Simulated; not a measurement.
# Fe3N2: a trial structure relaxed, part 2 of 3

Aim: relax Fe3N2 from this start, anti-A-type sesquioxide type (P-3m1, No. 164), and see where it ends.

DFT PBE, scalar-relativistic, plane waves, PAW. Earlier steps stand in the parts before.

**3. Coarse relaxation**

Input file input.yaml:

```yaml
crystal:
  lattice:
    - [3.2374945787, 0.0, 0.0]
    - [-1.6187472893, 2.8037525497, 0.0]
    - [0.0, 0.0, 5.037015677]
  atoms:
    - { symbol: Fe, position: [0.0, 0.0, 0.0], spin: 2.9 }
    - { symbol: Fe, position: [0.3333333333, 0.6666666667, 0.645], spin: -0.8 }
    - { symbol: Fe, position: [0.6666666667, 0.3333333333, 0.355], spin: -0.8 }
    - { symbol: "N", position: [0.3333333333, 0.6666666667, 0.245] }
    - { symbol: "N", position: [0.6666666667, 0.3333333333, 0.755] }
basis:
  ecutwfc: 420
kpoints:
  mp_grid: { grid: [6, 6, 4] }
hamiltonian:
  xc: pbe
scf:
  occupations: { method: gaussian, width: 0.1 }
  lower_state_search: "off"
output:
  forces: true
  stress: true
  eigenvalues: true
  populations: true
magnetization:
  spin_polarized: true
relax:
  adjacent_minimum: "off"
  f_tol: 0.04
  max_steps: 70
  cell: { stress_tol: 0.4 }
```

Launch:

```bash
> dft run input.yaml --threads 1 --pin off --max-ram 2560MiB --backend cpu --events-out ev --progress --plain --runs-dir out
```

Output:

```text
Warning: RAYON_NUM_THREADS=1 ignored (pool sized by the plan → 1); use --threads N
Engine: dft, x86_64-unknown-linux-gnu
Pseudopotentials: kind: paw
Pseudopotential: Fe, paw, valence charge 16, recommended cutoff 420 eV (normal), Fe.paw
Pseudopotential: N, paw, valence charge 5, recommended cutoff 420 eV (normal), N.paw
Functional definition: PBE
  parameter kappa = 0.804
  parameter beta = 0.06672455060314922
  exchange = pbe_x(kappa = kappa, mu = beta*pi^2/3)
  correlation = pbe_c(beta = beta)
Crystal: 5 atoms, lattice volume = 45.722 Å³
Basis set: ecut = 420 eV, 905 PW (Γ), exchange–correlation on 48×48×72 points (8 copies of the dense FFT grid, shifted against one another)
Bands: 38, of which v1, the nominal top of the filled ones, is band 29 counted from 1 (28 counted from 0)
Symmetry: 12 space group operations
Space group: P-3m1 (ITA 164), of the structure as read, at distance tolerance 3.6e-5 Å
Magnetic group: BNS 164.85 (UNI 1315), of the structure as read, at distance tolerance 3.6e-5 Å
k-points: 24 of 144
Non-local potential: Fe, projectors of the file, l = 0: 3, l = 1: 2, l = 2: 3, l = 3: 1
Non-local potential: N, projectors of the file, l = 0: 2, l = 1: 2, l = 2: 1
PAW form: soft (Blöchl's): semilocal exchange-correlation on the pseudo side does not see the compensation charge
PAW one-centre angular grid: Fe, 590 points (default); XC on 64 Gauss nodes
PAW one-centre angular grid: N, 110 points (default); XC on 64 Gauss nodes
Initial density: superposition of atomic densities (chi_scale 0.1, normalization cell, long waves kept (reshape's long-wave potential 0.03 eV rms))
Starting moments: Σ|m| = 4.5 μB on 3 of 5 sites
Initial wavefunctions: pseudopotential atomic-orbital guess
Functional: x = pbe(κ = 0.804, μ = 0.2195149727645171), c = pbe(β = 0.06672455060314922)
SCF iter   1: F=—  HF=-14209.490077 eV  |F-HF|=—  |Δ(HF+E_count)|=         —  Δρ=1.01e-1 (↑1.01e-1 ↓7.93e-2)  dr2=1.92e1  dr2_m=1.93e-1  M=1.696 μB ∫|m|=4.029 μB  β_m=0.30  ethr=3.10e-3  ⟨swp⟩=5.2  Hψ=5844  notcnv=0
preconditioner: auto → Kerker (q_TF=auto, 2.839 Å⁻¹)  [metal: Δε(μ)=0.003 eV  Ē_g=8.077 eV  σ=0.100 eV  W_gap=0.02  n_scr=22 (ndim 8)  ℏωp=32.0 eV  f_vac=0.000  D(μ)=5.54/eV (n_scr^D=96)]
spin=Collinear: Kerker preconditioning applied to the charge; magnetization (m = ρ↑ − ρ↓) channel mixes plain (no charge-response kernel on spin).
SCF iter   2: F=—  HF=-14209.839051 eV  |F-HF|=—  |Δ(HF+E_count)|=   3.49e-1  Δρ=2.40e-1 (↑1.18e-1 ↓2.40e-1)  dr2=5.39e1  dr2_m=3.13e0  M=-0.130 μB ∫|m|=2.859 μB  β_m=0.30  ethr=3.10e-3  ⟨swp⟩=3.0  Hψ=4003  notcnv=0  defer=89
SCF iter   3: F=—  HF=-14208.344728 eV  |F-HF|=—  |Δ(HF+E_count)|=    1.49e0  Δρ=8.72e-2 (↑5.12e-2 ↓8.72e-2)  dr2=1.17e1  dr2_m=3.27e-1  M=1.399 μB ∫|m|=4.090 μB  β_m=0.30  ethr=3.10e-3  ⟨swp⟩=3.0  Hψ=3908  notcnv=0  defer=94
SCF iter   4: F=—  HF=-14208.010791 eV  |F-HF|=—  |Δ(HF+E_count)|=   3.34e-1  Δρ=3.03e-2 (↑1.70e-2 ↓3.03e-2)  dr2=1.03e0  dr2_m=1.14e-1  M=1.330 μB ∫|m|=4.033 μB  β_m=1.00  ethr=3.10e-3  ⟨swp⟩=2.0  Hψ=2451  notcnv=0  defer=86
SCF iter   5: F=—  HF=-14207.914037 eV  |F-HF|=—  |Δ(HF+E_count)|=   9.68e-2  Δρ=1.99e-2 (↑1.49e-2 ↓1.99e-2)  dr2=5.10e-1  dr2_m=2.16e-2  M=1.187 μB ∫|m|=4.031 μB  β_m=0.30  ethr=1.78e-3  ⟨swp⟩=2.9  Hψ=2866  notcnv=0  defer=88
SCF iter   6: F=—  HF=-14207.918768 eV  |F-HF|=—  |Δ(HF+E_count)|=   4.73e-3  Δρ=6.64e-3 (↑6.64e-3 ↓3.56e-3)  dr2=1.65e-2  dr2_m=6.11e-3  M=1.276 μB ∫|m|=4.133 μB  β_m=1.00  ethr=8.79e-4  ⟨swp⟩=2.0  Hψ=2339  notcnv=0  defer=86
SCF iter   7: F=—  HF=-14207.925596 eV  |F-HF|=—  |Δ(HF+E_count)|=   6.83e-3  Δρ=3.72e-3 (↑1.13e-3 ↓3.72e-3)  dr2=6.01e-3  dr2_m=1.66e-3  M=1.290 μB ∫|m|=4.185 μB  β_m=1.00  ethr=2.85e-5  ⟨swp⟩=2.1  Hψ=2861  notcnv=0  defer=86
SCF iter   8: F=—  HF=-14207.931985 eV  |F-HF|=—  |Δ(HF+E_count)|=   6.39e-3  Δρ=3.37e-3 (↑9.07e-4 ↓3.37e-3)  dr2=5.53e-3  dr2_m=1.31e-3  M=1.298 μB ∫|m|=4.229 μB  β_m=1.00  ethr=1.04e-5  ⟨swp⟩=1.8  Hψ=2068  notcnv=0  defer=86
SCF iter   9: F=—  HF=-14207.936991 eV  |F-HF|=—  |Δ(HF+E_count)|=   5.01e-3  Δρ=1.94e-3 (↑6.74e-4 ↓1.94e-3)  dr2=1.53e-3  dr2_m=5.69e-4  M=1.296 μB ∫|m|=4.259 μB  β_m=1.00  ethr=9.54e-6  ⟨swp⟩=1.4  Hψ=1760  notcnv=0  defer=86
SCF iter  10: F=—  HF=-14207.940830 eV  |F-HF|=—  |Δ(HF+E_count)|=   3.84e-3  Δρ=2.06e-3 (↑6.65e-4 ↓2.06e-3)  dr2=1.70e-3  dr2_m=6.66e-4  M=1.298 μB ∫|m|=4.292 μB  β_m=1.00  ethr=2.64e-6  ⟨swp⟩=1.2  Hψ=1742  notcnv=0  defer=86
SCF iter  11: F=—  HF=-14207.943292 eV  |F-HF|=—  |Δ(HF+E_count)|=   2.46e-3  Δρ=1.85e-3 (↑5.41e-4 ↓1.85e-3)  dr2=1.81e-3  dr2_m=4.48e-4  M=1.297 μB ∫|m|=4.319 μB  β_m=1.00  ethr=2.64e-6  ⟨swp⟩=1.0  Hψ=1733  notcnv=0  defer=86
SCF iter  12: F=—  HF=-14207.945056 eV  |F-HF|=—  |Δ(HF+E_count)|=   1.76e-3  Δρ=7.86e-4 (↑7.86e-4 ↓5.21e-4)  dr2=1.36e-4  dr2_m=1.53e-4  M=1.288 μB ∫|m|=4.333 μB  β_m=0.30  ethr=2.64e-6  ⟨swp⟩=1.6  Hψ=1887  notcnv=0  defer=86
Mixer restart at iter 12: flushing history
spin-set hold released at iteration 12 (site moments contracting): the magnetisation degrees of freedom join the quasi-Newton model from the next iteration; the mixer history was flushed
SCF iter  13: F=—  HF=-14207.946853 eV  |F-HF|=—  |Δ(HF+E_count)|=   1.80e-3  Δρ=1.77e-3 (↑6.89e-4 ↓1.77e-3)  dr2=8.37e-4  dr2_m=6.02e-4  M=1.292 μB ∫|m|=4.355 μB  β_m=0.30  ethr=2.34e-7  ⟨swp⟩=2.3  Hψ=3006  notcnv=0  defer=86
SCF iter  14: F=—  HF=-14207.947854 eV  |F-HF|=—  |Δ(HF+E_count)|=   1.00e-3  Δρ=2.06e-3 (↑2.06e-3 ↓5.55e-4)  dr2=1.98e-3  dr2_m=5.30e-4  M=1.280 μB ∫|m|=4.361 μB  β_m=0.21  ethr=2.34e-7  ⟨swp⟩=2.0  Hψ=3009  notcnv=0  defer=86
SCF iter  15: F=—  HF=-14207.949090 eV  |F-HF|=—  |Δ(HF+E_count)|=   1.24e-3  Δρ=2.04e-3 (↑1.25e-3 ↓2.04e-3)  dr2=4.94e-4  dr2_m=1.11e-3  M=1.283 μB ∫|m|=4.400 μB  β_m=0.36  ethr=2.34e-7  ⟨swp⟩=2.0  Hψ=3091  notcnv=0  defer=86
SCF iter  16: F=—  HF=-14207.949648 eV  |F-HF|=—  |Δ(HF+E_count)|=   5.59e-4  Δρ=1.27e-3 (↑1.27e-3 ↓9.19e-4)  dr2=4.68e-4  dr2_m=3.85e-4  M=1.269 μB ∫|m|=4.438 μB  β_m=0.49  ethr=2.34e-7  ⟨swp⟩=2.0  Hψ=3075  notcnv=0  defer=86
SCF iter  17: F=—  HF=-14207.950171 eV  |F-HF|=—  |Δ(HF+E_count)|=   5.22e-4  Δρ=5.94e-4 (↑5.94e-4 ↓5.69e-4)  dr2=1.39e-4  dr2_m=1.13e-4  M=1.246 μB ∫|m|=4.500 μB  β_m=0.74  ethr=2.34e-7  ⟨swp⟩=2.3  Hψ=3102  notcnv=0  defer=86
SCF iter  18: F=—  HF=-14207.950216 eV  |F-HF|=—  |Δ(HF+E_count)|=   4.56e-5  Δρ=6.06e-4 (↑5.38e-4 ↓6.06e-4)  dr2=3.42e-4  dr2_m=7.28e-5  M=1.236 μB ∫|m|=4.515 μB  β_m=0.87  ethr=2.34e-7  ⟨swp⟩=1.5  Hψ=1804  notcnv=0  defer=86
SCF iter  19: F=—  HF=-14207.950233 eV  |F-HF|=—  |Δ(HF+E_count)|=   1.62e-5  Δρ=1.15e-4 (↑1.15e-4 ↓9.67e-5)  dr2=1.56e-5  dr2_m=1.45e-6  M=1.224 μB ∫|m|=4.534 μB  β_m=0.82  ethr=2.34e-7  ⟨swp⟩=2.0  Hψ=2138  notcnv=0  defer=86
SCF iter  20: F=—  HF=-14207.950230 eV  |F-HF|=—  |Δ(HF+E_count)|=   3.14e-6  Δρ=7.11e-5 (↑2.65e-5 ↓7.11e-5)  dr2=3.58e-6  dr2_m=3.93e-7  M=1.223 μB ∫|m|=4.536 μB  β_m=0.91  ethr=2.69e-8  ⟨swp⟩=2.2  Hψ=2241  notcnv=0  defer=86
SCF iter  21: F=—  HF=-14207.950230 eV  |F-HF|=—  |Δ(HF+E_count)|=   5.58e-8  Δρ=3.05e-5 (↑1.88e-5 ↓3.05e-5)  dr2=9.95e-7  dr2_m=5.42e-8  M=1.223 μB ∫|m|=4.537 μB  β_m=0.95  ethr=6.17e-9  ⟨swp⟩=1.0  Hψ=1733  notcnv=0  defer=86
SCF iter  22: F=—  HF=-14207.950230 eV  |F-HF|=—  |Δ(HF+E_count)|=   2.06e-8  Δρ=1.27e-5 (↑8.53e-6 ↓1.27e-5)  dr2=2.29e-7  dr2_m=4.10e-9  M=1.222 μB ∫|m|=4.536 μB  β_m=0.91  ethr=1.72e-9  ⟨swp⟩=1.1  Hψ=1740  notcnv=0  defer=86
SCF iter  23: F=-14207.950230 eV  HF=-14207.950230 eV  |F-HF|=1.19e-8  |Δ(HF+E_count)|=   5.66e-9  Δρ=2.95e-6 (↑2.95e-6 ↓2.19e-6)  dr2=1.17e-8  dr2_m=3.56e-10  M=1.222 μB ∫|m|=4.536 μB  ethr=1.72e-10  ⟨swp⟩=8.2  Hψ=5761  notcnv=0
SCF 1 converged in 23 iterations: F = -14207.950230 eV  dr2 = 1.17e-8
relax step   1: F+E_penalty+E_count = -14207.95022961 eV  Δ(F+E_penalty+E_count) = +0.000e0 eV  max|allowed force component| = 1.110e0 eV/Å  Δτ_max = 0.0000 Å  P = -3.649 GPa  Ω = 45.722 Å³  (23 SCF iters, dr2 threshold 1.00e-7 eV, accepted)
[... from here on, the SCF cycles and remarks between the steps are left out ...]
relax step   2: F+E_penalty+E_count = -14208.07499925 eV  Δ(F+E_penalty+E_count) = -1.248e-1 eV  max|allowed force component| = 9.278e-1 eV/Å  Δτ_max = 0.0381 Å  P = -3.202 GPa  Ω = 45.823 Å³  energy of the carried Pulay correction = -3.066e-4 eV  (14 SCF iters, dr2 threshold 5.00e-7 eV, accepted)
relax step   3: F+E_penalty+E_count = -14208.25737881 eV  Δ(F+E_penalty+E_count) = -1.824e-1 eV  max|allowed force component| = 5.089e-1 eV/Å  Δτ_max = 0.0902 Å  P = +7.148 GPa  Ω = 44.750 Å³  energy of the carried Pulay correction = +2.972e-3 eV  (15 SCF iters, dr2 threshold 5.00e-7 eV, accepted)
relax step   4: F+E_penalty+E_count = -14208.27436452 eV  Δ(F+E_penalty+E_count) = -1.699e-2 eV  max|allowed force component| = 1.370e-1 eV/Å  Δτ_max = 0.0118 Å  P = -4.748 GPa  Ω = 46.953 Å³  energy of the carried Pulay correction = -3.677e-3 eV  (17 SCF iters, dr2 threshold 5.00e-7 eV, accepted)
relax step   5: F+E_penalty+E_count = -14208.30973842 eV  Δ(F+E_penalty+E_count) = -3.537e-2 eV  max|allowed force component| = 1.428e-1 eV/Å  Δτ_max = 0.0245 Å  P = -2.205 GPa  Ω = 46.408 Å³  energy of the carried Pulay correction = -2.060e-3 eV  (15 SCF iters, dr2 threshold 5.00e-7 eV, accepted)
relax step   6: F+E_penalty+E_count = -14208.39314580 eV  Δ(F+E_penalty+E_count) = -8.341e-2 eV  max|allowed force component| = 3.501e-1 eV/Å  Δτ_max = 0.0792 Å  P = +3.484 GPa  Ω = 45.332 Å³  energy of the carried Pulay correction = +1.183e-3 eV  (16 SCF iters, dr2 threshold 5.00e-7 eV, accepted)
relax step   7: F+E_penalty+E_count = -14208.39273463 eV  Δ(F+E_penalty+E_count) = +4.112e-4 eV  max|allowed force component| = 4.262e-1 eV/Å  Δτ_max = 0.0967 Å  P = +2.584 GPa  Ω = 44.931 Å³  energy of the carried Pulay correction = +2.413e-3 eV  (16 SCF iters, dr2 threshold 5.00e-7 eV, rejected (line search))
relax step   8: F+E_penalty+E_count = -14208.40882655 eV  Δ(F+E_penalty+E_count) = -1.568e-2 eV  max|allowed force component| = 5.709e-1 eV/Å  Δτ_max = 0.0856 Å  P = -3.879 GPa  Ω = 46.000 Å³  energy of the carried Pulay correction = -8.398e-4 eV  (18 SCF iters, accepted)
relax step   9: F+E_penalty+E_count = -14208.43762636 eV  Δ(F+E_penalty+E_count) = -2.880e-2 eV  max|allowed force component| = 3.840e-2 eV/Å  Δτ_max = 0.0190 Å  P = +0.101 GPa  Ω = 45.600 Å³  energy of the carried Pulay correction = +3.698e-4 eV  (12 SCF iters, dr2 threshold 5.00e-7 eV, accepted)
relax step  10: F+E_penalty+E_count = -14208.43836133 eV  Δ(F+E_penalty+E_count) = -7.350e-4 eV  max|allowed force component| = 1.762e-2 eV/Å  Δτ_max = 0.0051 Å  P = +0.125 GPa  Ω = 45.538 Å³  energy of the carried Pulay correction = +5.572e-4 eV  (9 SCF iters, dr2 threshold 5.00e-7 eV, accepted)
relax step  11: F+E_penalty+E_count = -14208.43846376 eV  Δ(F+E_penalty+E_count) = -1.024e-4 eV  max|allowed force component| = 2.835e-3 eV/Å  Δτ_max = 0.0011 Å  P = +0.035 GPa  Ω = 45.572 Å³  energy of the carried Pulay correction = +4.537e-4 eV  (7 SCF iters, dr2 threshold 5.00e-7 eV, accepted)
relax step  12: F+E_penalty+E_count = -14208.53942919 eV  Δ(F+E_penalty+E_count) = -1.010e-1 eV  max|allowed force component| = 2.243e-2 eV/Å  Δτ_max = 0.0000 Å  P = +3.030 GPa  Ω = 45.572 Å³  stress off target by 8.35e0 GPa  SCF on the basis re-selected at this cell (its energy is not comparable with the rows above)  (11 SCF iters)
relax step  13: F+E_penalty+E_count = -14208.59031291 eV  Δ(F+E_penalty+E_count) = -5.088e-2 eV  max|allowed force component| = 3.135e-2 eV/Å  Δτ_max = 0.0216 Å  P = +1.654 GPa  Ω = 46.115 Å³  energy of the carried Pulay correction = -1.041e-3 eV  (14 SCF iters, dr2 threshold 5.00e-7 eV, accepted)
relax step  14: F+E_penalty+E_count = -14208.60072045 eV  Δ(F+E_penalty+E_count) = -1.041e-2 eV  max|allowed force component| = 1.313e-2 eV/Å  Δτ_max = 0.0042 Å  P = -0.340 GPa  Ω = 46.781 Å³  energy of the carried Pulay correction = -2.643e-3 eV  (9 SCF iters, dr2 threshold 5.00e-7 eV, accepted)
relax step  15: F+E_penalty+E_count = -14208.60123254 eV  Δ(F+E_penalty+E_count) = -5.121e-4 eV  max|allowed force component| = 5.414e-3 eV/Å  Δτ_max = 0.0012 Å  P = -0.015 GPa  Ω = 46.691 Å³  energy of the carried Pulay correction = -2.417e-3 eV  (8 SCF iters, dr2 threshold 5.00e-7 eV, accepted)
relax step  16: F+E_penalty+E_count = -14208.60785719 eV  Δ(F+E_penalty+E_count) = -6.625e-3 eV  max|allowed force component| = 6.238e-3 eV/Å  Δτ_max = 0.0000 Å  P = +0.230 GPa  Ω = 46.691 Å³  stress off target by 7.22e-1 GPa  SCF on the basis re-selected at this cell (its energy is not comparable with the rows above)  (7 SCF iters)
relax step  17: F+E_penalty+E_count = -14208.60811724 eV  Δ(F+E_penalty+E_count) = -2.600e-4 eV  max|allowed force component| = 1.232e-2 eV/Å  Δτ_max = 0.0016 Å  P = +0.094 GPa  Ω = 46.768 Å³  energy of the carried Pulay correction = -1.868e-4 eV  (7 SCF iters, dr2 threshold 5.00e-7 eV, accepted)
relax step  18: F+E_penalty+E_count = -14208.60857546 eV  Δ(F+E_penalty+E_count) = -4.582e-4 eV  max|allowed force component| = 1.169e-2 eV/Å  Δτ_max = 0.0000 Å  P = +0.090 GPa  Ω = 46.768 Å³  stress off target by 1.10e-1 GPa  SCF on the basis re-selected at this cell (its energy is not comparable with the rows above)  (9 SCF iters)
basis re-selected at this cell: Δ(F+E_penalty+E_count) = -4.582e-4 eV, ΔP = -0.003 GPa vs the last step (what re-selecting the basis moved, of the pressure what is left beyond the Pulay correction that the steps carried, after the strain that the cell walked since its last selection, with what the two solves' SCF thresholds leave and, on support functions, any second-order correction that the steps lacked; it is no measure of the basis error at this ecutwfc). This SCF's stress stands 1.10e-1 GPa from its target on what of the cell is left free (relax.cell.stress_tol is 4.00e-1 GPa) and its largest allowed force component is 1.17e-2 eV/Å (relax.f_tol is 4.00e-2 eV/Å): within both
SCF converged after 9 iterations
Magnetization: 3.0762 μB (30.5381 up, 27.4619 down)
Absolute magnetization: 3.2695 μB (∫|ρ↑−ρ↓|, with the PAW one-centre terms)
Spin contamination: 0.2966 ħ² per cell (⟨S²⟩ above its minimum at these occupations)
Per-site moments (μB) at R_I (Å): [(2.752475932782889, 0.9097283631462343), (0.07702284924934838, 0.7509409345956995), (0.07702284924934828, 0.7509409345956994), (0.041381292591187176, 0.7509409345956994), (0.04138129259118731, 0.7509409345956995)]
Free energy (F): -14208.608575 eV
Harris-Foulkes:  -14208.608575 eV  (|F-HF|=3.46e-11)
Internal energy: -14208.589944 eV  (E = F + TS)
E sigma→0 (E₀):  -14208.599260 eV
Entropy (-TS):   -0.018631 eV (-3.726 meV/atom)
Fermi energy:    17.481043 eV
--- Per-component energies (eV) ---
  E_band       = -652.305397
  E_kinetic    = 1315.409723
  E_local      = -7040.411952  (includes V_loc(G=0)·N_el)
  E_nonlocal   = 751.395047
  E_hartree    = 2931.221919
  E_xc         = -472.892254
  E_vxc        = -607.196741  (∫ρ·V_xc dr)
  E_paw        = -4353.193277  (= ΣΔE_a)
  E_vpaw       = -933.948072  (= ΣTr[D̂ρ^β])
  E_aug_tail   = 0.002889  (compensation charges beyond the density's cutoff)
  E_ewald      = -7340.122039
  E_smearing   = -0.018631  (= −TS)
  E_closure    = -0.000000  (closes the sum)
  Σ components = -14208.608575   (vs F -14208.608575, Δ=0.00e0)
--- Forces (eV/Å), atoms counted from 1 ---
  atom   1  Fe     0.00000000     0.00000000     0.00000000
  atom   2  Fe     0.00000000     0.00000000    -0.01168746
  atom   3  Fe    -0.00000000    -0.00000000     0.01168746
  atom   4  N     -0.00000000     0.00000000    -0.00745746
  atom   5  N      0.00000000    -0.00000000     0.00745746
  max |Σ_I F_I| component: 9.25e-18 eV/Å
--- Stress (GPa, compression-positive) ---
        0.080713       0.000000      -0.000000
        0.000000       0.080713       0.000000
       -0.000000       0.000000       0.109685
  P = ⅓ Tr σ = 0.0904 GPa (0.904 kbar)
--- Band table (eV; the first three rows and the last of 48) ---
  k-point 0 ↑: bands = ["-71.7389", "-69.9297", "-69.9152", "-37.9332", "-37.7316", "-37.7316", "-36.1040", "-36.1040", "-36.0847", "-36.0847", "-35.8872", "-35.7948", "-0.3811", "0.4981", "8.6390", "10.9890", "10.9890", "11.4008", "11.4008", "11.5455", "13.9618", "13.9637", "13.9637", "14.9392", "14.9392", "15.0750", "16.0399", "16.0399", "16.4903", "16.4903", "18.5966", "19.0692", "20.0199", "20.0199", "20.7204", "20.7204", "23.1511", "23.3677"]
[... 3 lines left out ...]
--- Relaxed structure (15 steps of the walk, 14 accepted, 3 SCFs on fresh bases) ---
  F+E_penalty+E_count = -14208.60857546 eV   max|allowed force component| = 1.169e-2 eV/Å   (the final SCF, on the basis selected at the relaxed cell)
  cell:  # Å, volume = 46.7676 Å³
    - [2.9421186380769586, -2.623378298818262e-11, 5.870507446038931e-33]
    - [-1.4710593190157606, 2.547949481535438, -1.1089802140509174e-32]
    - [9.13355600102836e-33, -1.4649862100659355e-32, 6.238696449182641]
  atoms:
    - { symbol: Fe, position: [7.360610706252378e-35, -1.5884829053769852e-35, -4.821531283805711e-19] }
    - { symbol: Fe, position: [0.3333333333333333, 0.6666666666666666, 0.6695868392543974] }
    - { symbol: Fe, position: [0.6666666666666666, 0.33333333333333326, 0.3304131607456027] }
    - { symbol: N, position: [0.3333333333333333, 0.6666666666666666, 0.22545925404877903] }
    - { symbol: N, position: [0.6666666666666666, 0.33333333333333326, 0.7745407459512211] }
--- Löwdin populations: 5 sites ---
  site symbol       q [e]    m [muB]
     0     Fe     15.1592     2.8082
     1     Fe     15.5464     0.0803
     2     Fe     15.5464     0.0803
     3      N      5.6525     0.0675
     4      N      5.6525     0.0675
  spilling = 0.007638 (of n_electrons = 58.000000)
```

Wall time 2 min (1 thread of Intel Xeon Platinum 8488C (Sapphire Rapids), shared host); peak memory 0.42 GiB.

Step by step:

| step | E - E(step 1) (eV/cell) | largest force component (eV/Å) | pressure (GPa) | volume (Å³) |
| --- | --- | --- | --- | --- |
| 1 | 0.0000 | 1.1101 | -3.65 | 45.72 |
| 2 | -0.1248 | 0.9278 | -3.20 | 45.82 |
| 3 | -0.3071 | 0.5089 | 7.15 | 44.75 |
| 4 | -0.3241 | 0.1370 | -4.75 | 46.95 |
| 5 | -0.3595 | 0.1428 | -2.21 | 46.41 |
| 6 | -0.4429 | 0.3501 | 3.48 | 45.33 |
| 7 | -0.4425 | 0.4262 | 2.58 | 44.93 |
| 8 | -0.4586 | 0.5709 | -3.88 | 46.00 |
| 9 | -0.4874 | 0.0384 | 0.10 | 45.60 |
| 10 | -0.4881 | 0.0176 | 0.12 | 45.54 |
| 11 | -0.4882 | 0.0028 | 0.03 | 45.57 |
| 12 | -0.5892 | 0.0224 | 3.03 | 45.57 |
| 13 | -0.6401 | 0.0314 | 1.65 | 46.11 |
| 14 | -0.6505 | 0.0131 | -0.34 | 46.78 |
| 15 | -0.6510 | 0.0054 | -0.02 | 46.69 |
| 16 | -0.6576 | 0.0062 | 0.23 | 46.69 |
| 17 | -0.6579 | 0.0123 | 0.09 | 46.77 |
| 18 | -0.6583 | 0.0117 | 0.09 | 46.77 |

Step 1 is the start. Steps 12, 16, 18 each repeat the geometry before them on a plane-wave basis chosen anew, so the energy can jump there without any move. Step 7 was tried and not accepted.

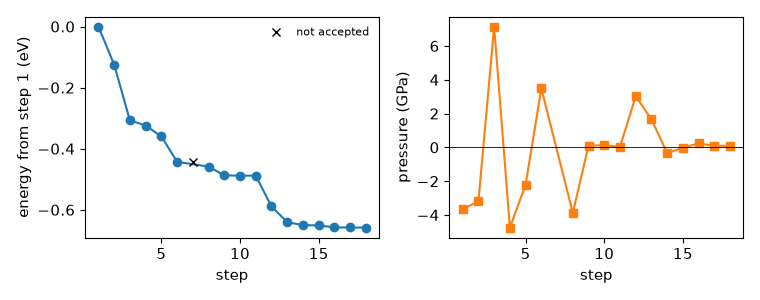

Energy and pressure along the relaxation.

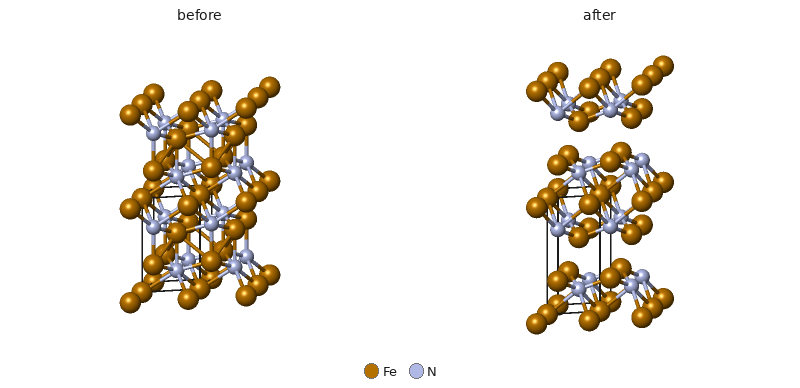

The structure before (left) and after (right) the relaxation, drawn at the same scale.

|  | before | after | change |
| --- | --- | --- | --- |
| a (Å) | 3.237 | 2.942 | -9.1 % |
| b (Å) | 3.237 | 2.942 | -9.1 % |
| c (Å) | 5.037 | 6.239 | +23.9 % |
| volume (Å³/atom) | 9.14 | 9.35 | +2.3 % |
| shortest distance (Å) | 1.950 | 1.820 | -6.6 % |
| space group (0.01 Å) | P-3m1 | P-3m1 | same |

The run keeps the 12 symmetry operations of the start, so it could not have lowered the symmetry.

By site:

| atom | moment in the atom's sphere (μB) | Löwdin electrons |
| --- | --- | --- |
| Fe1 | 2.75 | 15.16 |
| Fe2 | 0.08 | 15.55 |
| Fe3 | 0.08 | 15.55 |
| N4 | 0.04 | 5.65 |
| N5 | 0.04 | 5.65 |

The Löwdin counts miss 0.44 of the 58 electrons, which the atomic orbitals do not span, so they are no charges.

(Part 2 of 3 ends here.)
